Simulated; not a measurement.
# Calculations on Si₂NH₉

### Relaxation

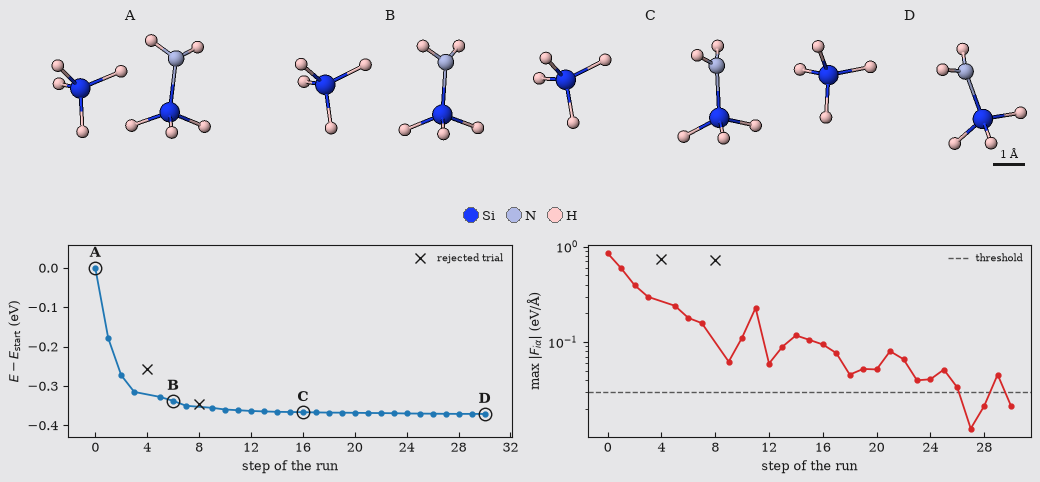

Frames of a relaxation of Si2NH9, marked on the history of the run. Style: ball-and-stick. Shown at a tilt.

The run was meant to prepare an end point of a later path (reaction) calculation, from a guessed geometry; whether the relaxed structure still is that end point isn't judged here.

All numbers below come from RKS BLYP/def2-mTZVP.

Input file:
```yaml
crystal:
  periodic: [false, false, false]
  atoms:
    - { symbol: Si, position_ang: [-0.107703, 0.257782, 0.170345] }
    - { symbol: "N", position_ang: [-0.284998, 0.444478, 1.945011] }
    - { symbol: H, position_ang: [-1.061105, 1.048035, 2.226844] }
    - { symbol: H, position_ang: [-0.268471, -0.381934, 2.53262] }
    - { symbol: H, position_ang: [1.280434, 0.53901, -0.294459] }
    - { symbol: H, position_ang: [-1.013006, 1.288208, -0.420066] }
    - { symbol: H, position_ang: [-0.509233, -1.078845, -0.365217] }
    - { symbol: Si, position_ang: [1.737697, -2.456472, 1.178623] }
    - { symbol: H, position_ang: [0.547166, -3.347645, 1.136534] }
    - { symbol: H, position_ang: [2.306879, -2.293254, -0.185482] }
    - { symbol: H, position_ang: [2.763504, -3.053877, 2.080373] }
    - { symbol: H, position_ang: [1.320035, -1.154286, 1.717574] }
basis:
  gaussian: { orbitals: def2-mTZVP }
hamiltonian:
  xc: blyp
relax:
  f_tol: 0.03
  max_steps: 50
```

Command:
```bash
dft run input.yaml --threads 2 --pin off --max-ram 3072MiB --backend cpu --events-out ev --progress --plain --runs-dir out
```

Describe the path.

H7 moves most after the best rigid fit: 1.71 Å. Largest moves by element: H 1.71 Å, Si 1.24 Å, N 0.55 Å. Some distances before and after: Si1–Si8 3.434 → 5.880 Å, Si1–N2 1.793 → 1.748 Å, Si8–H12 1.470 → 1.493 Å, Si1–H7 1.495 → 1.502 Å. Bond angles that change, for instance: Si1–N2–H3 114.2° → 119.2°, N2–Si1–H5 112.4° → 107.6°, N2–Si1–H6 105.0° → 107.7°. Among other motions, groups turn about Si1–N2 by about 45°. After 28 accepted moves (30 points after the start) the energy has fallen by 0.371 eV. The largest force component goes from 0.85 to 0.021 eV/Å. The line search rejected the trial steps at points 4, 8 of the run, counted from 0. The forces were under the threshold at step 27 (counted from 0), but the run went on from there. The run took 22 s on 2 threads of Intel(R) Xeon(R) 6975P-C (Granite Rapids), with other jobs on the host, peak memory 0.14 GiB. From step 0 to 6: H atoms move most (0.62 Å), energy −0.338 eV. From step 6 to 16: H9 moves most (0.90 Å), energy −0.029 eV. From step 16 to 30: H4 moves most (0.69 Å), energy −0.005 eV.

### Relaxation

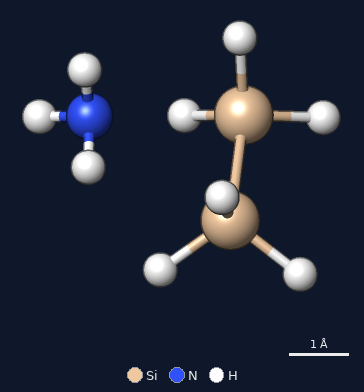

Starting structure of Si$_{2}$NH$_{9}$. Style: ball-and-stick. Shown at a tilt.

The run was meant to prepare an end point of a later path (reaction) calculation, from a guessed geometry; whether the relaxed structure still is that end point isn't judged here.

Computed with RKS BLYP/def2-mTZVP.

The input:
```yaml
crystal:
  periodic: [false, false, false]
  atoms:
    - { symbol: Si, position_ang: [0.469182, -0.239221, -0.458652] }
    - { symbol: "N", position_ang: [-0.301267, -0.372827, 2.460538] }
    - { symbol: H, position_ang: [-1.294982, -0.532362, 2.65402] }
    - { symbol: H, position_ang: [-0.023675, 0.467965, 2.977049] }
    - { symbol: H, position_ang: [0.959123, -0.211445, -1.879219] }
    - { symbol: H, position_ang: [0.725565, 1.12191, 0.093269] }
    - { symbol: H, position_ang: [-1.002706, -0.476024, -0.528991] }
    - { symbol: Si, position_ang: [1.534511, -1.880481, 0.673248] }
    - { symbol: H, position_ang: [0.586226, -2.87659, 1.263252] }
    - { symbol: H, position_ang: [2.460454, -2.668803, -0.206193] }
    - { symbol: H, position_ang: [2.380945, -1.35293, 1.789686] }
    - { symbol: H, position_ang: [0.217822, -1.167991, 2.884693] }
basis:
  gaussian: { orbitals: def2-mTZVP }
hamiltonian:
  xc: blyp
relax:
  f_tol: 0.03
  max_steps: 50
```

Launched with:
```bash
dft run input.yaml --threads 2 --pin off --max-ram 3072MiB --backend cpu --events-out ev --progress --plain --runs-dir out
```

Question: What does the optimiser find from here?

Answer: H12 moves most after the best rigid fit: 0.63 Å. By element the largest moves are H 0.63 Å, N 0.19 Å, Si 0.17 Å. Among the contacts that change: Si1–Si8 2.260 → 2.362 Å, N2–H12 1.040 → 1.025 Å, Si8–H11 1.497 → 1.493 Å. The energy falls by 3.70 kcal/mol in 7 geometry steps. The largest force component goes from 0.95 to 0.0082 eV/Å.

Final geometry:

```xyz
12

Si    0.4885   -0.2382   -0.5251
N    -0.3358   -0.4010    2.6476
H    -1.3565   -0.4498    2.5628
H    -0.1147    0.5517    2.9554
H     0.8913   -0.1790   -1.9678
H     0.7907    1.1001    0.0637
H    -0.9891   -0.4515   -0.4971
Si    1.6460   -1.9712    0.5876
H     0.7128   -2.9917    1.1499
H     2.5518   -2.6905   -0.3661
H     2.5064   -1.4463    1.6890
H    -0.0803   -1.0214    3.4227
```

After the run, drawn alike:

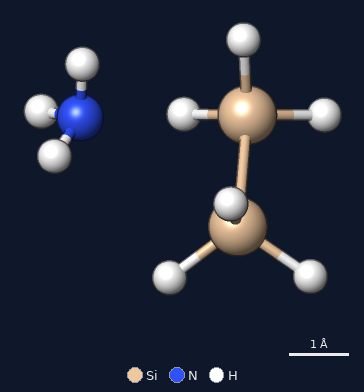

Limits of the set-up: the start holds two separate molecules, 2.4 Å apart at their closest, whose relative position is a soft coordinate and is computed without a dispersion correction.

### Path

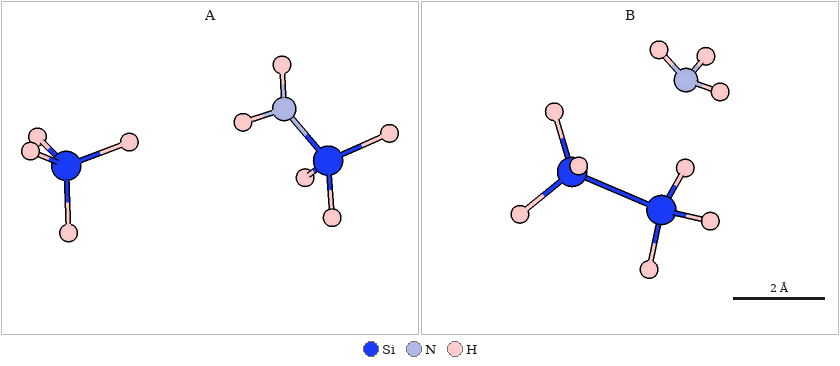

The two relaxed end points of a path for Si₂NH₉, made up at the start of SiNH₅ and SiH₄. A ball-and-stick model, seen at a tilt.

Theory: RKS BLYP/def2-mTZVP.

Settings: 7 movable images; climbing image; force threshold 0.03 eV/Å; iteration limit 60.

Start:
```xyz
12

Si   -0.7843    1.2805   -0.0772
N    -0.4354    0.7140    1.5395
H    -1.2072    0.4729    2.1600
H     0.3396    0.0669    1.6853
H     0.4896    1.7855   -0.6638
H    -1.7827    2.3824    0.0353
H    -1.3458    0.2735   -1.0398
Si    2.2900   -3.4372    1.6160
H     1.3057   -4.5549    1.5930
H     3.0039   -3.3672    0.3101
H     3.2715   -3.6528    2.7159
H     1.5663   -2.1524    1.8483
```

End:
```xyz
12

Si    0.5236   -0.0499   -0.4353
N    -0.3791   -0.6205    2.6682
H    -1.3971   -0.6588    2.5520
H    -0.1696    0.2847    3.1015
H     0.9622    0.1949   -1.8477
H     0.8057    1.2016    0.3284
H    -0.9533   -0.2662   -0.4724
Si    1.6599   -1.9109    0.4740
H     0.7170   -2.9960    0.8765
H     2.5921   -2.5007   -0.5411
H     2.4904   -1.5316    1.6553
H    -0.1406   -1.3355    3.3632
```

Question: What barrier does the band find between them, and by what path?

Answer: The energy climbs by 2.06 eV to image 5 and then falls by 1.77 eV, so the end point sits at +0.30 eV. Breaking: Si1–N2 (1.75 → 1.93 at the top → 3.28 Å), Si8–H12 (1.49 → 2.36 at the top → 3.45 Å). Forming: N2–H12 (3.51 → 1.08 at the top → 1.03 Å), Si1–Si8 (5.88 → 3.15 at the top → 2.36 Å). The band converged in 38 iterations. The largest component of the band force went from 6.6 to 0.025 eV/Å. The climbing image converged on the top of the path. Its vibrational analysis gives one imaginary mode (256i cm⁻¹), as a transition state must have.

Energies of the converged images:

| image | path (Å) | E (eV) |
| --- | --- | --- |
| 0 | 0.00 | 0.000 |
| 1 | 1.24 | 0.003 |
| 2 | 2.48 | 0.010 |
| 3 | 3.72 | 0.061 |
| 4 | 4.96 | 0.315 |
| 5 | 6.20 | 2.064 |
| 6 | 8.72 | 0.490 |
| 7 | 11.23 | 0.323 |
| 8 | 13.75 | 0.296 |

The geometry at the top of the path:

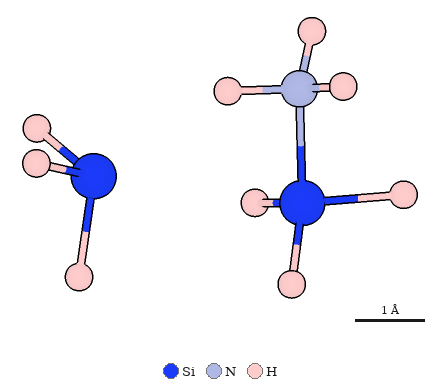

Limits of the set-up: the start holds two separate molecules, 2.5 Å apart at their closest, whose relative position is a soft coordinate and is computed without a dispersion correction.

The run took 3.3 min on 2 threads of Intel(R) Xeon(R) 6975P-C (Granite Rapids), on a shared host, peak memory 0.14 GiB.
